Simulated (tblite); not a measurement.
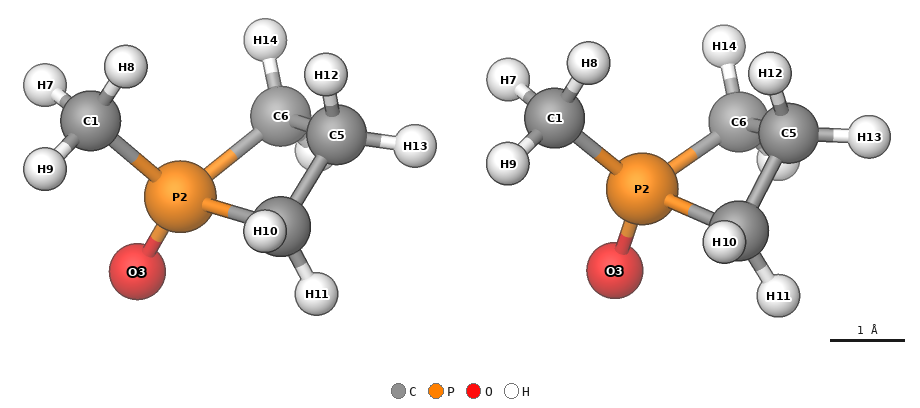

Two geometries of C$_{4}$H$_{9}$OP, drawn at one scale. One is the start of a relaxation, the other its converged end. The picture is a ball-and-stick view, seen from a free direction.

Computed with GFN2-xTB geometry optimisation, gas phase in tblite. 

Which one is relaxed?

Answer. The left one is the relaxed one. The largest move after the best rigid fit is that of the O atom, 0.24 Å. By element the largest moves are O 0.24 Å, H 0.22 Å, P 0.14 Å, C 0.11 Å. Near-neighbour distances that change, for instance: C–P 1.764 → 1.855 Å, C–P 1.750 → 1.831 Å, O–P 1.501 → 1.466 Å, C–C 1.558 → 1.541 Å. Bond angles that change, for instance: O–P–C 107.8° → 121.3°, C–P–O 122.4° → 114.4°, C–P–C 115.0° → 108.2°. Over 42 geometry steps the energy falls by 79.4 kJ/mol. The run took 0.22 s on 1 thread of Arm Neoverse V1 (shared host).
